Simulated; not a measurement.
# CF$_{2}$I: geometry relaxation

CF$_{2}$I, multiplicity 2, computed with UKS r2SCAN-D4/def2-TZVPP.

Figures and captions count atoms from 1; the log counts them from 0 in places.

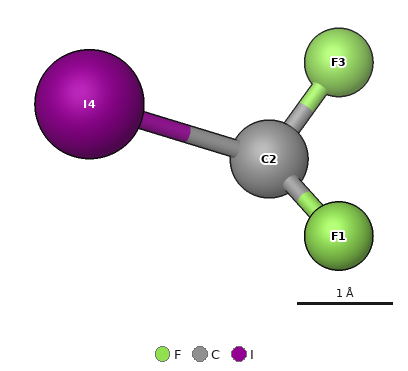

*The structure as given in the input (ball-and-stick view, seen at a tilt; atoms are numbered from 1 in the order of the input).*

Bond lengths as drawn: C–F 1.32 Å and C–I 2.17 Å.

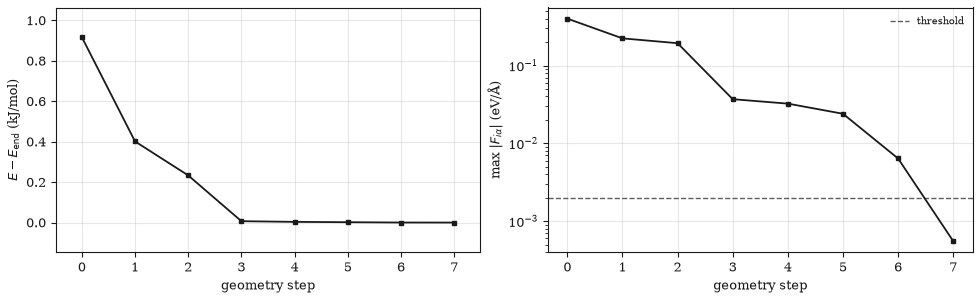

*Progress of the relaxation, step by step (the first geometry is step 0 here and step 1 in the log).*

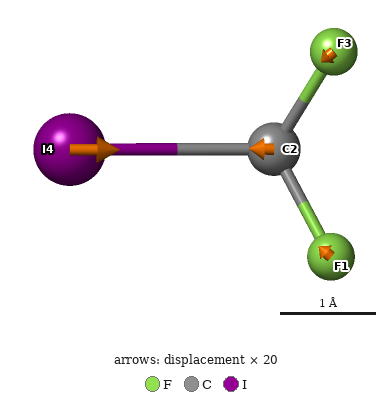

*The starting structure with the displacements as orange arrows, magnified 20 times (ball-and-stick view, seen at a tilt). The two geometries are laid on each other by the best rigid fit.*

The atom that moves furthest after the best rigid fit is I4 (0.027 Å). By element the largest moves are I 0.027 Å, C 0.013 Å, F 0.009 Å. Distances before and after: C2–I4 2.173 → 2.133 Å. The energy falls by 0.92 kJ/mol in 7 geometry steps. Largest force component: 0.4 eV/Å at the start, 0.00056 eV/Å at the end. (Atoms are counted from 1 in the order of the input.)

The input and output of the run follow.

### Input
```yaml
crystal:
  periodic: [false, false, false]
  atoms:
    - { symbol: F, position_ang: [-1.99175594, -1.11691092, 0.11305457] }
    - { symbol: C, position_ang: [-1.32028417, -0.04665966, 0.5056891] }
    - { symbol: F, position_ang: [-2.01725524, 1.04815907, 0.24768739] }
    - { symbol: I, position_ang: [0.73807534, 0.02068151, -0.18844106] }
magnetization:
  spin_polarized: true
  initial_magnetization: 1
basis:
  gaussian: { orbitals: def2-TZVPP }
hamiltonian:
  xc: r2scan
  dispersion: d4
relax:
  f_tol: 0.002
  max_steps: 150
```

Run as:
```bash
dft run input.yaml --threads 4 --pin off --max-ram 10240MiB --backend cpu --events-out ev --progress --plain --runs-dir out
```

### What the program printed
```
The last accepted step is kept in [file] (removed where the run ends without a failure and the disk answers)
Engine: dft, aarch64-unknown-linux-gnu
Functional definition: r2SCAN
  parameter k0 = 0.174
  parameter k1 = 0.065
  parameter a1 = 4.9479
  exchange = r2scan_x(k0 = k0, k1 = k1, a1 = a1)
  correlation = r2scan_c
859 factors; their error is unknown
mean field evaluation 1: about -14571.4305 eV, gradient 2.2e1 eV
mean field evaluation 2: about -14567.5415 eV, gradient 3.8e1 eV
mean field evaluation 4: about -14573.0916 eV, gradient 2.0e0 eV
mean field evaluation 8: about -14573.1072 eV, gradient 1.5e-1 eV
mean field evaluation 16: about -14573.0936 eV, gradient 8.0e-4 eV
mean field -14573.09357712 eV, -535.5513109615 hartree, gradient 6.5e-5 eV, S^2 0.756834; 0 other end points of the search recorded, 0 dependent functions left out
the calculation of the forces begins
reference -14573.09358672 eV, -535.5513113143 hartree; 25, 24 occupied and 118, 119 virtual orbitals, 859 factors
relax step   1: F+E_penalty+E_count = -14573.11047516 eV  Δ(F+E_penalty+E_count) = +0.000e0 eV  max|allowed force component| = 4.003e-1 eV/Å  Δτ_max = 0.0000 Å  (33 SCF iters, accepted)
these checks for a lower state are left out or cut short: starts, cluster_reference, orbital_swaps, neighbouring_geometries, increment
859 factors; their error is unknown
mean field -14573.09887195 eV, -535.5515055431 hartree, gradient 2.5e-5 eV, S^2 0.756392; 0 other end points of the search recorded, 0 dependent functions left out
the calculation of the forces begins
reference -14573.09888157 eV, -535.5515058965 hartree; 25, 24 occupied and 118, 119 virtual orbitals, 859 factors
relax step   2: F+E_penalty+E_count = -14573.11581991 eV  Δ(F+E_penalty+E_count) = -5.345e-3 eV  max|allowed force component| = 2.232e-1 eV/Å  Δτ_max = 0.0377 Å  (38 SCF iters, accepted)
these checks for a lower state are left out or cut short: starts, cluster_reference, orbital_swaps, neighbouring_geometries, increment
859 factors; their error is unknown
mean field evaluation 32: about -14573.1006 eV, gradient 2.4e-5 eV
mean field -14573.10062036 eV, -535.5515697960 hartree, gradient 2.4e-5 eV, S^2 0.756262; 0 other end points of the search recorded, 0 dependent functions left out
the calculation of the forces begins
reference -14573.10062996 eV, -535.5515701486 hartree; 25, 24 occupied and 118, 119 virtual orbitals, 859 factors
relax step   3: F+E_penalty+E_count = -14573.11756331 eV  Δ(F+E_penalty+E_count) = -1.743e-3 eV  max|allowed force component| = 1.935e-1 eV/Å  Δτ_max = 0.0264 Å  (36 SCF iters, accepted)
these checks for a lower state are left out or cut short: starts, cluster_reference, orbital_swaps, neighbouring_geometries, increment
859 factors; their error is unknown
mean field -14573.10297775 eV, -535.5516564283 hartree, gradient 1.6e-5 eV, S^2 0.756413; 0 other end points of the search recorded, 0 dependent functions left out
the calculation of the forces begins
reference -14573.10298735 eV, -535.5516567811 hartree; 25, 24 occupied and 118, 119 virtual orbitals, 859 factors
relax step   4: F+E_penalty+E_count = -14573.11990997 eV  Δ(F+E_penalty+E_count) = -2.347e-3 eV  max|allowed force component| = 3.693e-2 eV/Å  Δτ_max = 0.0100 Å  (39 SCF iters, accepted)
these checks for a lower state are left out or cut short: starts, cluster_reference, orbital_swaps, neighbouring_geometries, increment
859 factors; their error is unknown
mean field -14573.10301244 eV, -535.5516577032 hartree, gradient 2.6e-5 eV, S^2 0.756424; 0 other end points of the search recorded, 0 dependent functions left out
the calculation of the forces begins
reference -14573.10302204 eV, -535.5516580560 hartree; 25, 24 occupied and 118, 119 virtual orbitals, 859 factors
relax step   5: F+E_penalty+E_count = -14573.11994391 eV  Δ(F+E_penalty+E_count) = -3.394e-5 eV  max|allowed force component| = 3.239e-2 eV/Å  Δτ_max = 0.0007 Å  (40 SCF iters, accepted)
these checks for a lower state are left out or cut short: starts, cluster_reference, orbital_swaps, neighbouring_geometries, increment
859 factors; their error is unknown
mean field -14573.10303077 eV, -535.5516583768 hartree, gradient 2.6e-5 eV, S^2 0.756440; 0 other end points of the search recorded, 0 dependent functions left out
the calculation of the forces begins
reference -14573.10304037 eV, -535.5516587296 hartree; 25, 24 occupied and 118, 119 virtual orbitals, 859 factors
relax step   6: F+E_penalty+E_count = -14573.11996194 eV  Δ(F+E_penalty+E_count) = -1.803e-5 eV  max|allowed force component| = 2.400e-2 eV/Å  Δτ_max = 0.0017 Å  (39 SCF iters, accepted)
these checks for a lower state are left out or cut short: starts, cluster_reference, orbital_swaps, neighbouring_geometries, increment
859 factors; their error is unknown
mean field -14573.10304786 eV, -535.5516590049 hartree, gradient 2.6e-5 eV, S^2 0.756435; 0 other end points of the search recorded, 0 dependent functions left out
the calculation of the forces begins
reference -14573.10305746 eV, -535.5516593577 hartree; 25, 24 occupied and 118, 119 virtual orbitals, 859 factors
relax step   7: F+E_penalty+E_count = -14573.11997842 eV  Δ(F+E_penalty+E_count) = -1.647e-5 eV  max|allowed force component| = 6.391e-3 eV/Å  Δτ_max = 0.0013 Å  (40 SCF iters, accepted)
these checks for a lower state are left out or cut short: starts, cluster_reference, orbital_swaps, neighbouring_geometries, increment
859 factors; their error is unknown
mean field evaluation 64: about -14573.1030 eV, gradient 2.1e-1 eV
mean field -14573.10304973 eV, -535.5516590737 hartree, gradient 2.6e-5 eV, S^2 0.756436; 0 other end points of the search recorded, 0 dependent functions left out
the calculation of the forces begins
reference -14573.10305933 eV, -535.5516594265 hartree; 25, 24 occupied and 118, 119 virtual orbitals, 859 factors
relax step   8: F+E_penalty+E_count = -14573.11998044 eV  Δ(F+E_penalty+E_count) = -2.025e-6 eV  max|allowed force component| = 5.552e-4 eV/Å  Δτ_max = 0.0004 Å  (40 SCF iters, accepted)
859 factors; their error is unknown
mean field -14573.10304973 eV, -535.5516590737 hartree, gradient 2.6e-5 eV, S^2 0.756436; 1 other end points of the search recorded, 0 dependent functions left out
the calculation of the forces begins
reference -14573.10305933 eV, -535.5516594265 hartree; 25, 24 occupied and 118, 119 virtual orbitals, 859 factors
Total energy: -14573.11999004 eV, -535.5522816185 hartree
Atom 0 at    -1.985309    -1.111192     0.112162 Å, force    -0.000033     0.000555     0.000062 eV/Å
Atom 1 at    -1.307368    -0.046257     0.502416 Å, force    -0.000279    -0.000022     0.000037 eV/Å
Atom 2 at    -2.010589     1.042675     0.246106 Å, force    -0.000005    -0.000552    -0.000015 eV/Å
Atom 3 at     0.712046     0.020044    -0.182693 Å, force     0.000317     0.000019    -0.000085 eV/Å
Dipole moment:     0.077181     0.000964    -0.000928 e Å
```

### Trajectory as extended XYZ (Å, eV, eV/Å), 8 frames, from step=1 to step=8
```
4
Properties=species:S:1:pos:R:3:forces:R:3 step=1 energy=-14573.11047
F    -1.9918   -1.1169    0.1131    0.0618   0.2338   0.0174
C    -1.3203   -0.0467    0.5057    0.2681   0.0153  -0.1233
F    -2.0173    1.0482    0.2477    0.0705  -0.2374  -0.0106
I     0.7381    0.0207   -0.1884   -0.4003  -0.0118   0.1165
4
Properties=species:S:1:pos:R:3:forces:R:3 step=2 energy=-14573.11582
F    -1.9771   -1.1112    0.1055   -0.1063  -0.0227   0.0821
C    -1.3122   -0.0474    0.5185    0.1070   0.0180  -0.2232
F    -2.0024    1.0438    0.2395   -0.1052   0.0071   0.0850
I     0.7005    0.0201   -0.1854    0.1044  -0.0024   0.0561
4
Properties=species:S:1:pos:R:3:forces:R:3 step=3 energy=-14573.11756
F    -1.9827   -1.1111    0.1144   -0.0537  -0.0770  -0.0554
C    -1.3021   -0.0457    0.4942   -0.0851  -0.0106   0.1833
F    -2.0079    1.0424    0.2483   -0.0547   0.0802  -0.0451
I     0.7015    0.0197   -0.1789    0.1935   0.0073  -0.0828
4
Properties=species:S:1:pos:R:3:forces:R:3 step=4 energy=-14573.11991
F    -1.9843   -1.1123    0.1124   -0.0247   0.0085  -0.0109
C    -1.3081   -0.0462    0.5016    0.0369   0.0010   0.0259
F    -2.0096    1.0437    0.2465   -0.0233  -0.0098  -0.0114
I     0.7108    0.0200   -0.1824    0.0111   0.0003  -0.0037
4
Properties=species:S:1:pos:R:3:forces:R:3 step=5 energy=-14573.11994
F    -1.9846   -1.1120    0.1123   -0.0180   0.0077  -0.0070
C    -1.3081   -0.0463    0.5020    0.0324   0.0012   0.0148
F    -2.0099    1.0435    0.2463   -0.0169  -0.0089  -0.0075
I     0.7115    0.0200   -0.1826    0.0025   0.0000  -0.0002
4
Properties=species:S:1:pos:R:3:forces:R:3 step=6 energy=-14573.11996
F    -1.9853   -1.1111    0.1118    0.0105   0.0098   0.0111
C    -1.3071   -0.0463    0.5033   -0.0240  -0.0016  -0.0223
F    -2.0105    1.0426    0.2457    0.0085  -0.0079   0.0092
I     0.7117    0.0201   -0.1828    0.0051  -0.0002   0.0021
4
Properties=species:S:1:pos:R:3:forces:R:3 step=7 energy=-14573.11998
F    -1.9853   -1.1113    0.1123   -0.0005   0.0025  -0.0024
C    -1.3074   -0.0462    0.5020    0.0009   0.0001   0.0064
F    -2.0106    1.0428    0.2463    0.0000  -0.0027  -0.0026
I     0.7121    0.0200   -0.1826   -0.0004   0.0001  -0.0014
4
Properties=species:S:1:pos:R:3:forces:R:3 step=8 energy=-14573.11998
F    -1.9853   -1.1112    0.1122    0.0000   0.0006   0.0001
C    -1.3074   -0.0463    0.5024   -0.0003   0.0000   0.0000
F    -2.0106    1.0427    0.2461    0.0000  -0.0006   0.0000
I     0.7120    0.0200   -0.1827    0.0003   0.0000  -0.0001
```

### Summary

```csv
quantity,value
outcome,converged
total energy,−14573.1200 eV
mean-field energy,−14573.1031 eV
⟨S²⟩,0.756
SCF solution under orbital rotations,stable
largest force (length of the vector) at the end,0.001 eV/Å
hardware,"4 threads of Arm Neoverse N1, 98 GiB of memory available, shared host"
wall time,47 s (CPU time 3 min)
peak memory,0.31 GiB
```
